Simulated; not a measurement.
## Molecular dynamics of SiH$_{4}$SClF (part 1 of 4)

SiH$_{4}$SClF, computed with RHF/6-31G*.

It belongs to a series of runs on one base structure; here: dynamics from the highest image of the converged band. Figures and captions count atoms from 1; the log counts them from 0 in places.

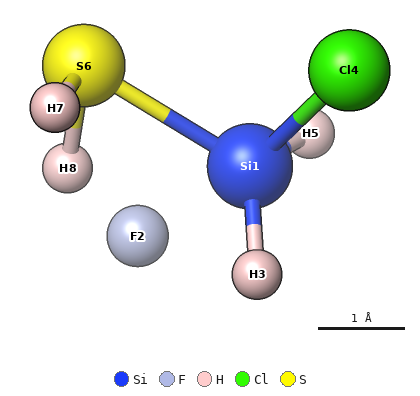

The input geometry (ball-and-stick view, seen at a tilt; atoms are numbered from 1 in the order of the input). Bond lengths as drawn: Cl–Si 2.14 Å, H–S 1.33 to 1.51 Å, H–Si 1.45 to 1.46 Å and S–Si 2.31 Å.

### The input
```yaml
crystal:
  periodic: [false, false, false]
  atoms:
    - { symbol: Si, position_ang: [0.042495, 0.25473, 0.076888] }
    - { symbol: F, position_ang: [0.641299, -0.470816, 1.730121] }
    - { symbol: H, position_ang: [1.213703, -0.368979, -0.523461] }
    - { symbol: Cl, position_ang: [-0.506535, 1.431191, -1.627415] }
    - { symbol: H, position_ang: [-1.252576, -0.356207, 0.331091] }
    - { symbol: S, position_ang: [0.472699, 2.041259, 1.470803] }
    - { symbol: H, position_ang: [1.631917, 2.422177, 0.948162] }
    - { symbol: H, position_ang: [0.8439, 0.714246, 2.100411] }
basis:
  gaussian: { orbitals: "6-31G*" }
hamiltonian:
  xc: hf
md:
  timestep: 0.5
  n_steps: 200
  ensemble: nve
  temperature: 300.0
  initial_velocities: maxwell_boltzmann
  seed: 3549
```

Command:
```bash
dft run input.yaml --threads 1 --pin off --max-ram 2048MiB --backend cpu --events-out ev --progress --plain --runs-dir out
```

### Log
```
Engine: dft, aarch64-unknown-linux-gnu
Functional definition: HF
  exchange = exact_x
  correlation = 0
812 factors; integrals over basis functions are off by at most 6.2e-4 eV
mean field evaluation 1: about -33948.6806 eV, gradient 2.9e1 eV
mean field evaluation 2: about -33948.7677 eV, gradient 2.9e1 eV
mean field evaluation 4: about -33950.9494 eV, gradient 2.6e0 eV
mean field evaluation 8: about -33950.9793 eV, gradient 1.5e-4 eV
mean field -33950.97933927 eV, -1247.6754779178 hartree, gradient 2.2e-5 eV, S^2 0.000000; 0 other end points of the search recorded, 0 dependent functions left out
the calculation of the forces begins
reference -33950.97933927 eV, -1247.6754779178 hartree; 30, 30 occupied and 50, 50 virtual orbitals, 812 factors
md step     0: t =     0.00 fs  T =   300.0 K  F+E_penalty+E_count = -33950.97933927 eV  E_kin = 0.232668 eV  conserved = -33950.74667127 eV  (33 SCF iters)
these checks for a lower state are left out or cut short: starts, cluster_reference, orbital_swaps, neighbouring_geometries, increment
812 factors; integrals over basis functions are off by at most 6.1e-4 eV
mean field evaluation 16: about -33950.9747 eV, gradient 2.2e-5 eV
mean field -33950.97470412 eV, -1247.6753075793 hartree, gradient 2.3e-5 eV, S^2 0.000000; 0 other end points of the search recorded, 0 dependent functions left out
the calculation of the forces begins
reference -33950.97470412 eV, -1247.6753075793 hartree; 30, 30 occupied and 50, 50 virtual orbitals, 812 factors
md step     1: t =     0.50 fs  T =   294.1 K  F+E_penalty+E_count = -33950.97470412 eV  E_kin = 0.228092 eV  conserved = -33950.74661166 eV  (26 SCF iters)
[... from here on the SCF iterations and repeated set-up lines of each step are left out, up to the last step ...]
md step     2: t =     1.00 fs  T =   277.4 K  F+E_penalty+E_count = -33950.96165166 eV  E_kin = 0.215177 eV  conserved = -33950.74647498 eV  (27 SCF iters)
md step     3: t =     1.50 fs  T =   252.7 K  F+E_penalty+E_count = -33950.94229136 eV  E_kin = 0.195999 eV  conserved = -33950.74629239 eV  (27 SCF iters)
md step     4: t =     2.00 fs  T =   223.6 K  F+E_penalty+E_count = -33950.91947904 eV  E_kin = 0.173380 eV  conserved = -33950.74609910 eV  (26 SCF iters)
md step     5: t =     2.50 fs  T =   193.8 K  F+E_penalty+E_count = -33950.89626040 eV  E_kin = 0.150333 eV  conserved = -33950.74592728 eV  (25 SCF iters)
md step     6: t =     3.00 fs  T =   167.0 K  F+E_penalty+E_count = -33950.87535742 eV  E_kin = 0.129556 eV  conserved = -33950.74580129 eV  (26 SCF iters)
md step     7: t =     3.50 fs  T =   145.8 K  F+E_penalty+E_count = -33950.85877827 eV  E_kin = 0.113044 eV  conserved = -33950.74573409 eV  (26 SCF iters)
md step     8: t =     4.00 fs  T =   131.4 K  F+E_penalty+E_count = -33950.84760023 eV  E_kin = 0.101872 eV  conserved = -33950.74572794 eV  (26 SCF iters)
md step     9: t =     4.50 fs  T =   124.0 K  F+E_penalty+E_count = -33950.84192775 eV  E_kin = 0.096152 eV  conserved = -33950.74577622 eV  (26 SCF iters)
md step    10: t =     5.00 fs  T =   122.7 K  F+E_penalty+E_count = -33950.84099692 eV  E_kin = 0.095131 eV  conserved = -33950.74586628 eV  (27 SCF iters)
md step    11: t =     5.50 fs  T =   125.6 K  F+E_penalty+E_count = -33950.84338083 eV  E_kin = 0.097399 eV  conserved = -33950.74598172 eV  (27 SCF iters)
md step    12: t =     6.00 fs  T =   130.4 K  F+E_penalty+E_count = -33950.84725678 eV  E_kin = 0.101153 eV  conserved = -33950.74610424 eV  (26 SCF iters)
md step    13: t =     6.50 fs  T =   134.7 K  F+E_penalty+E_count = -33950.85071105 eV  E_kin = 0.104498 eV  conserved = -33950.74621310 eV  (27 SCF iters)
md step    14: t =     7.00 fs  T =   136.4 K  F+E_penalty+E_count = -33950.85207439 eV  E_kin = 0.105788 eV  conserved = -33950.74628682 eV  (27 SCF iters)
md step    15: t =     7.50 fs  T =   134.0 K  F+E_penalty+E_count = -33950.85026672 eV  E_kin = 0.103961 eV  conserved = -33950.74630538 eV  (27 SCF iters)
md step    16: t =     8.00 fs  T =   127.5 K  F+E_penalty+E_count = -33950.84510370 eV  E_kin = 0.098848 eV  conserved = -33950.74625602 eV  (26 SCF iters)
md step    17: t =     8.50 fs  T =   117.8 K  F+E_penalty+E_count = -33950.83747475 eV  E_kin = 0.091334 eV  conserved = -33950.74614088 eV  (25 SCF iters)
md step    18: t =     9.00 fs  T =   107.4 K  F+E_penalty+E_count = -33950.82928261 eV  E_kin = 0.083300 eV  conserved = -33950.74598282 eV  (26 SCF iters)
md step    19: t =     9.50 fs  T =    99.6 K  F+E_penalty+E_count = -33950.82306956 eV  E_kin = 0.077246 eV  conserved = -33950.74582363 eV  (26 SCF iters)
md step    20: t =    10.00 fs  T =    97.5 K  F+E_penalty+E_count = -33950.82136465 eV  E_kin = 0.075652 eV  conserved = -33950.74571294 eV  (26 SCF iters)
md step    21: t =    10.50 fs  T =   103.5 K  F+E_penalty+E_count = -33950.82592885 eV  E_kin = 0.080241 eV  conserved = -33950.74568812 eV  (25 SCF iters)
md step    22: t =    11.00 fs  T =   117.9 K  F+E_penalty+E_count = -33950.83718389 eV  E_kin = 0.091425 eV  conserved = -33950.74575919 eV  (26 SCF iters)
md step    23: t =    11.50 fs  T =   139.5 K  F+E_penalty+E_count = -33950.85406817 eV  E_kin = 0.108166 eV  conserved = -33950.74590251 eV  (26 SCF iters)
md step    24: t =    12.00 fs  T =   165.5 K  F+E_penalty+E_count = -33950.87439948 eV  E_kin = 0.128327 eV  conserved = -33950.74607205 eV  (34 SCF iters)
md step    25: t =    12.50 fs  T =   192.6 K  F+E_penalty+E_count = -33950.89558726 eV  E_kin = 0.149369 eV  conserved = -33950.74621831 eV  (27 SCF iters)
md step    26: t =    13.00 fs  T =   218.0 K  F+E_penalty+E_count = -33950.91540128 eV  E_kin = 0.169094 eV  conserved = -33950.74630689 eV  (34 SCF iters)
md step    27: t =    13.50 fs  T =   240.1 K  F+E_penalty+E_count = -33950.93251807 eV  E_kin = 0.186191 eV  conserved = -33950.74632691 eV  (34 SCF iters)
md step    28: t =    14.00 fs  T =   258.4 K  F+E_penalty+E_count = -33950.94671288 eV  E_kin = 0.200426 eV  conserved = -33950.74628699 eV  (32 SCF iters)
md step    29: t =    14.50 fs  T =   274.0 K  F+E_penalty+E_count = -33950.95874291 eV  E_kin = 0.212536 eV  conserved = -33950.74620699 eV  (33 SCF iters)
md step    30: t =    15.00 fs  T =   288.8 K  F+E_penalty+E_count = -33950.97006401 eV  E_kin = 0.223960 eV  conserved = -33950.74610379 eV  (33 SCF iters)
md step    31: t =    15.50 fs  T =   305.0 K  F+E_penalty+E_count = -33950.98254902 eV  E_kin = 0.236560 eV  conserved = -33950.74598861 eV  (32 SCF iters)
md step    32: t =    16.00 fs  T =   325.5 K  F+E_penalty+E_count = -33950.99827657 eV  E_kin = 0.252408 eV  conserved = -33950.74586865 eV  (33 SCF iters)
md step    33: t =    16.50 fs  T =   352.8 K  F+E_penalty+E_count = -33951.01936480 eV  E_kin = 0.273609 eV  conserved = -33950.74575616 eV  (32 SCF iters)
md step    34: t =    17.00 fs  T =   389.5 K  F+E_penalty+E_count = -33951.04773870 eV  E_kin = 0.302064 eV  conserved = -33950.74567465 eV  (33 SCF iters)
md step    35: t =    17.50 fs  T =   437.2 K  F+E_penalty+E_count = -33951.08474113 eV  E_kin = 0.339082 eV  conserved = -33950.74565932 eV  (33 SCF iters)
md step    36: t =    18.00 fs  T =   496.2 K  F+E_penalty+E_count = -33951.13060784 eV  E_kin = 0.384864 eV  conserved = -33950.74574358 eV  (32 SCF iters)
md step    37: t =    18.50 fs  T =   564.8 K  F+E_penalty+E_count = -33951.18399888 eV  E_kin = 0.438059 eV  conserved = -33950.74594026 eV  (32 SCF iters)
md step    38: t =    19.00 fs  T =   639.1 K  F+E_penalty+E_count = -33951.24186171 eV  E_kin = 0.495635 eV  conserved = -33950.74622698 eV  (33 SCF iters)
md step    39: t =    19.50 fs  T =   713.4 K  F+E_penalty+E_count = -33951.29981965 eV  E_kin = 0.553271 eV  conserved = -33950.74654869 eV  (32 SCF iters)
md step    40: t =    20.00 fs  T =   781.6 K  F+E_penalty+E_count = -33951.35304099 eV  E_kin = 0.606206 eV  conserved = -33950.74683481 eV  (33 SCF iters)
md step    41: t =    20.50 fs  T =   838.5 K  F+E_penalty+E_count = -33951.39732336 eV  E_kin = 0.650300 eV  conserved = -33950.74702309 eV  (31 SCF iters)
md step    42: t =    21.00 fs  T =   880.6 K  F+E_penalty+E_count = -33951.43004877 eV  E_kin = 0.682972 eV  conserved = -33950.74707635 eV  (31 SCF iters)
md step    43: t =    21.50 fs  T =   907.4 K  F+E_penalty+E_count = -33951.45075645 eV  E_kin = 0.703770 eV  conserved = -33950.74698600 eV  (31 SCF iters)
md step    44: t =    22.00 fs  T =   921.2 K  F+E_penalty+E_count = -33951.46124402 eV  E_kin = 0.714469 eV  conserved = -33950.74677471 eV  (32 SCF iters)
md step    45: t =    22.50 fs  T =   926.7 K  F+E_penalty+E_count = -33951.46519910 eV  E_kin = 0.718710 eV  conserved = -33950.74648932 eV  (32 SCF iters)
md step    46: t =    23.00 fs  T =   930.0 K  F+E_penalty+E_count = -33951.46744053 eV  E_kin = 0.721248 eV  conserved = -33950.74619275 eV  (34 SCF iters)
md step    47: t =    23.50 fs  T =   937.3 K  F+E_penalty+E_count = -33951.47289076 eV  E_kin = 0.726935 eV  conserved = -33950.74595580 eV  (32 SCF iters)
md step    48: t =    24.00 fs  T =   953.7 K  F+E_penalty+E_count = -33951.48545949 eV  E_kin = 0.739622 eV  conserved = -33950.74583797 eV  (32 SCF iters)
md step    49: t =    24.50 fs  T =   981.5 K  F+E_penalty+E_count = -33951.50710737 eV  E_kin = 0.761237 eV  conserved = -33950.74587036 eV  (32 SCF iters)
md step    50: t =    25.00 fs  T =  1020.3 K  F+E_penalty+E_count = -33951.53734959 eV  E_kin = 0.791302 eV  conserved = -33950.74604714 eV  (32 SCF iters)
md step    51: t =    25.50 fs  T =  1066.4 K  F+E_penalty+E_count = -33951.57334634 eV  E_kin = 0.827021 eV  conserved = -33950.74632544 eV  (32 SCF iters)
md step    52: t =    26.00 fs  T =  1113.9 K  F+E_penalty+E_count = -33951.61056063 eV  E_kin = 0.863921 eV  conserved = -33950.74663956 eV  (33 SCF iters)
md step    53: t =    26.50 fs  T =  1156.4 K  F+E_penalty+E_count = -33951.64379162 eV  E_kin = 0.896875 eV  conserved = -33950.74691665 eV  (33 SCF iters)
md step    54: t =    27.00 fs  T =  1187.8 K  F+E_penalty+E_count = -33951.66832967 eV  E_kin = 0.921237 eV  conserved = -33950.74709314 eV  (33 SCF iters)
md step    55: t =    27.50 fs  T =  1204.1 K  F+E_penalty+E_count = -33951.68097771 eV  E_kin = 0.933851 eV  conserved = -33950.74712694 eV  (33 SCF iters)
md step    56: t =    28.00 fs  T =  1203.9 K  F+E_penalty+E_count = -33951.68073282 eV  E_kin = 0.933723 eV  conserved = -33950.74700958 eV  (33 SCF iters)
md step    57: t =    28.50 fs  T =  1189.1 K  F+E_penalty+E_count = -33951.66895988 eV  E_kin = 0.922190 eV  conserved = -33950.74677015 eV  (33 SCF iters)
md step    58: t =    29.00 fs  T =  1163.7 K  F+E_penalty+E_count = -33951.64898114 eV  E_kin = 0.902511 eV  conserved = -33950.74647064 eV  (33 SCF iters)
md step    59: t =    29.50 fs  T =  1133.3 K  F+E_penalty+E_count = -33951.62514818 eV  E_kin = 0.878959 eV  conserved = -33950.74618928 eV  (33 SCF iters)
md step    60: t =    30.00 fs  T =  1103.3 K  F+E_penalty+E_count = -33951.60165776 eV  E_kin = 0.855663 eV  conserved = -33950.74599481 eV  (33 SCF iters)
md step    61: t =    30.50 fs  T =  1077.4 K  F+E_penalty+E_count = -33951.58150734 eV  E_kin = 0.835588 eV  conserved = -33950.74591957 eV  (33 SCF iters)
md step    62: t =    31.00 fs  T =  1057.3 K  F+E_penalty+E_count = -33951.56595738 eV  E_kin = 0.820002 eV  conserved = -33950.74595533 eV  (34 SCF iters)
md step    63: t =    31.50 fs  T =  1042.5 K  F+E_penalty+E_count = -33951.55460822 eV  E_kin = 0.808544 eV  conserved = -33950.74606411 eV  (33 SCF iters)
md step    64: t =    32.00 fs  T =  1031.2 K  F+E_penalty+E_count = -33951.54593045 eV  E_kin = 0.799730 eV  conserved = -33950.74620060 eV  (33 SCF iters)
md step    65: t =    32.50 fs  T =  1020.7 K  F+E_penalty+E_count = -33951.53793017 eV  E_kin = 0.791601 eV  conserved = -33950.74632962 eV  (32 SCF iters)
md step    66: t =    33.00 fs  T =  1008.6 K  F+E_penalty+E_count = -33951.52868888 eV  E_kin = 0.782258 eV  conserved = -33950.74643112 eV  (33 SCF iters)
md step    67: t =    33.50 fs  T =   993.1 K  F+E_penalty+E_count = -33951.51668963 eV  E_kin = 0.770193 eV  conserved = -33950.74649704 eV  (35 SCF iters)
md step    68: t =    34.00 fs  T =   972.8 K  F+E_penalty+E_count = -33951.50097923 eV  E_kin = 0.754458 eV  conserved = -33950.74652081 eV  (33 SCF iters)
md step    69: t =    34.50 fs  T =   947.4 K  F+E_penalty+E_count = -33951.48127713 eV  E_kin = 0.734782 eV  conserved = -33950.74649513 eV  (33 SCF iters)
md step    70: t =    35.00 fs  T =   917.6 K  F+E_penalty+E_count = -33951.45808132 eV  E_kin = 0.711666 eV  conserved = -33950.74641566 eV  (27 SCF iters)
md step    71: t =    35.50 fs  T =   885.1 K  F+E_penalty+E_count = -33951.43273690 eV  E_kin = 0.686453 eV  conserved = -33950.74628404 eV  (26 SCF iters)
md step    72: t =    36.00 fs  T =   852.6 K  F+E_penalty+E_count = -33951.40738451 eV  E_kin = 0.661268 eV  conserved = -33950.74611690 eV  (26 SCF iters)
md step    73: t =    36.50 fs  T =   823.6 K  F+E_penalty+E_count = -33951.38468486 eV  E_kin = 0.638737 eV  conserved = -33950.74594779 eV  (27 SCF iters)
md step    74: t =    37.00 fs  T =   801.3 K  F+E_penalty+E_count = -33951.36730273 eV  E_kin = 0.621484 eV  conserved = -33950.74581861 eV  (27 SCF iters)
md step    75: t =    37.50 fs  T =   788.5 K  F+E_penalty+E_count = -33951.35727364 eV  E_kin = 0.611510 eV  conserved = -33950.74576372 eV  (27 SCF iters)
md step    76: t =    38.00 fs  T =   786.1 K  F+E_penalty+E_count = -33951.35549667 eV  E_kin = 0.609705 eV  conserved = -33950.74579216 eV  (27 SCF iters)
md step    77: t =    38.50 fs  T =   793.9 K  F+E_penalty+E_count = -33951.36161274 eV  E_kin = 0.615733 eV  conserved = -33950.74587994 eV  (27 SCF iters)
md step    78: t =    39.00 fs  T =   810.2 K  F+E_penalty+E_count = -33951.37437185 eV  E_kin = 0.628392 eV  conserved = -33950.74598005 eV  (27 SCF iters)
md step    79: t =    39.50 fs  T =   833.3 K  F+E_penalty+E_count = -33951.39232701 eV  E_kin = 0.646278 eV  conserved = -33950.74604907 eV  (27 SCF iters)
md step    80: t =    40.00 fs  T =   861.8 K  F+E_penalty+E_count = -33951.41447128 eV  E_kin = 0.668400 eV  conserved = -33950.74607166 eV  (26 SCF iters)
md step    81: t =    40.50 fs  T =   895.3 K  F+E_penalty+E_count = -33951.44045206 eV  E_kin = 0.694384 eV  conserved = -33950.74606837 eV  (26 SCF iters)
md step    82: t =    41.00 fs  T =   933.8 K  F+E_penalty+E_count = -33951.47025883 eV  E_kin = 0.724179 eV  conserved = -33950.74607939 eV  (27 SCF iters)
md step    83: t =    41.50 fs  T =   976.7 K  F+E_penalty+E_count = -33951.50363695 eV  E_kin = 0.757503 eV  conserved = -33950.74613433 eV  (27 SCF iters)
md step    84: t =    42.00 fs  T =  1023.0 K  F+E_penalty+E_count = -33951.53966330 eV  E_kin = 0.793432 eV  conserved = -33950.74623099 eV  (26 SCF iters)
md step    85: t =    42.50 fs  T =  1070.8 K  F+E_penalty+E_count = -33951.57678443 eV  E_kin = 0.830446 eV  conserved = -33950.74633857 eV  (27 SCF iters)
md step    86: t =    43.00 fs  T =  1117.7 K  F+E_penalty+E_count = -33951.61327810 eV  E_kin = 0.866859 eV  conserved = -33950.74641894 eV  (32 SCF iters)
md step    87: t =    43.50 fs  T =  1162.2 K  F+E_penalty+E_count = -33951.64783388 eV  E_kin = 0.901386 eV  conserved = -33950.74644790 eV  (32 SCF iters)
md step    88: t =    44.00 fs  T =  1203.7 K  F+E_penalty+E_count = -33951.67992919 eV  E_kin = 0.933505 eV  conserved = -33950.74642424 eV  (33 SCF iters)
md step    89: t =    44.50 fs  T =  1242.3 K  F+E_penalty+E_count = -33951.70985226 eV  E_kin = 0.963486 eV  conserved = -33950.74636656 eV  (32 SCF iters)
md step    90: t =    45.00 fs  T =  1279.2 K  F+E_penalty+E_count = -33951.73842161 eV  E_kin = 0.992119 eV  conserved = -33950.74630235 eV  (33 SCF iters)
md step    91: t =    45.50 fs  T =  1315.6 K  F+E_penalty+E_count = -33951.76655984 eV  E_kin = 1.020302 eV  conserved = -33950.74625793 eV  (33 SCF iters)
md step    92: t =    46.00 fs  T =  1352.1 K  F+E_penalty+E_count = -33951.79487606 eV  E_kin = 1.048623 eV  conserved = -33950.74625330 eV  (35 SCF iters)
md step    93: t =    46.50 fs  T =  1388.7 K  F+E_penalty+E_count = -33951.82335144 eV  E_kin = 1.077053 eV  conserved = -33950.74629818 eV  (33 SCF iters)
md step    94: t =    47.00 fs  T =  1424.5 K  F+E_penalty+E_count = -33951.85117800 eV  E_kin = 1.104786 eV  conserved = -33950.74639217 eV  (33 SCF iters)
md step    95: t =    47.50 fs  T =  1457.3 K  F+E_penalty+E_count = -33951.87676709 eV  E_kin = 1.130244 eV  conserved = -33950.74652344 eV  (32 SCF iters)
md step    96: t =    48.00 fs  T =  1484.4 K  F+E_penalty+E_count = -33951.89794626 eV  E_kin = 1.151278 eV  conserved = -33950.74666815 eV  (33 SCF iters)
md step    97: t =    48.50 fs  T =  1502.9 K  F+E_penalty+E_count = -33951.91235167 eV  E_kin = 1.165561 eV  conserved = -33950.74679074 eV  (33 SCF iters)
md step    98: t =    49.00 fs  T =  1510.1 K  F+E_penalty+E_count = -33951.91799095 eV  E_kin = 1.171142 eV  conserved = -33950.74684908 eV  (33 SCF iters)
md step    99: t =    49.50 fs  T =  1504.8 K  F+E_penalty+E_count = -33951.91388476 eV  E_kin = 1.167076 eV  conserved = -33950.74680841 eV  (32 SCF iters)
md step   100: t =    50.00 fs  T =  1487.9 K  F+E_penalty+E_count = -33951.90060199 eV  E_kin = 1.153948 eV  conserved = -33950.74665351 eV  (32 SCF iters)
md step   101: t =    50.50 fs  T =  1462.3 K  F+E_penalty+E_count = -33951.88047190 eV  E_kin = 1.134069 eV  conserved = -33950.74640285 eV  (33 SCF iters)
md step   102: t =    51.00 fs  T =  1432.7 K  F+E_penalty+E_count = -33951.85727907 eV  E_kin = 1.111167 eV  conserved = -33950.74611187 eV  (32 SCF iters)
md step   103: t =    51.50 fs  T =  1404.8 K  F+E_penalty+E_count = -33951.83540350 eV  E_kin = 1.089542 eV  conserved = -33950.74586112 eV  (32 SCF iters)
md step   104: t =    52.00 fs  T =  1383.4 K  F+E_penalty+E_count = -33951.81859852 eV  E_kin = 1.072872 eV  conserved = -33950.74572682 eV  (32 SCF iters)
md step   105: t =    52.50 fs  T =  1370.7 K  F+E_penalty+E_count = -33951.80883142 eV  E_kin = 1.063078 eV  conserved = -33950.74575306 eV  (33 SCF iters)
md step   106: t =    53.00 fs  T =  1366.4 K  F+E_penalty+E_count = -33951.80564857 eV  E_kin = 1.059723 eV  conserved = -33950.74592592 eV  (32 SCF iters)
md step   107: t =    53.50 fs  T =  1367.0 K  F+E_penalty+E_count = -33951.80638120 eV  E_kin = 1.060199 eV  conserved = -33950.74618197 eV  (33 SCF iters)
md step   108: t =    54.00 fs  T =  1367.6 K  F+E_penalty+E_count = -33951.80710777 eV  E_kin = 1.060674 eV  conserved = -33950.74643377 eV  (33 SCF iters)
```

Timing: the run behind this (8 atoms in its input) needed 5.4 min (wall time) on one thread of Arm Neoverse V1, with a peak memory of 0.15 GiB. The host was shared with other jobs. The program was a development build.
